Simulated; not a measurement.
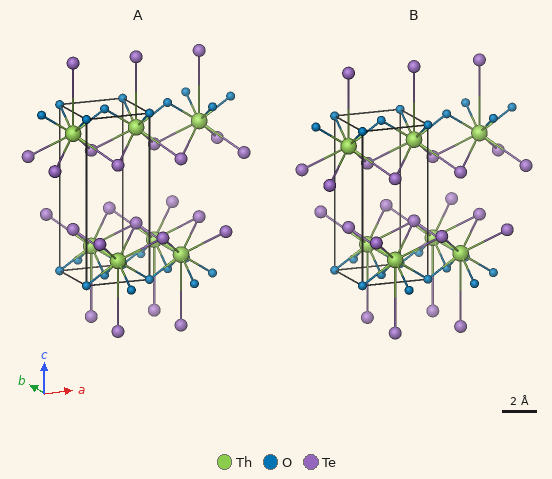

Two geometries of a crystal of ThTeO (built on the PbFCl type), drawn at one scale. One is the start of a relaxation, the other its converged end. A ball-and-stick model of the cell of the calculation, repeated 2 × 1 × 1 with one cell outlined, seen slightly off an axis.

These are results of DFT PBE, scalar-relativistic, plane waves, PAW, not measurements. Set-up: plane-wave cutoff 420 eV; k-point mesh 6 × 6 × 4; occupations gaussian; smearing width 0.05 eV; no spin polarisation; cell relaxed at fixed volume; force threshold 0.04 eV/Å; at most 40 steps.

> Which of the two is the end point?

Structure A is the relaxed one. Case: volume 27.469 Å^3/atom. Over 4 accepted moves (5 points after the start) the energy falls by 87.2 meV per atom. Largest force component: 1.1 eV/Å at the start, 0.02 eV/Å at the end. The pressure goes from −8.87 to −0.30 GPa. At 1 point the geometry stayed and the basis and grid were re-selected for the new cell (energy shift of 2.0 meV per atom at most each time). The largest moves relative to the cell, 0.34 Å, are those of Te atoms. Largest moves by element: Te 0.34 Å, Th 0.16 Å. O stays in place. The drawn cell changes at constant volume: a = b 4.194 → 4.040 Å (−3.7 %), c 9.370 → 10.097 Å (+7.8 %). Some distances before and after: Te–Th 4.442 → 4.287 Å, Te–Th 3.419 → 3.300 Å, O–Th 2.505 → 2.412 Å. The space group stays P4/nmm (No. 129). Cost: 15 s on 8 threads of Arm Neoverse V1 (shared host), peak memory 0.79 GiB.
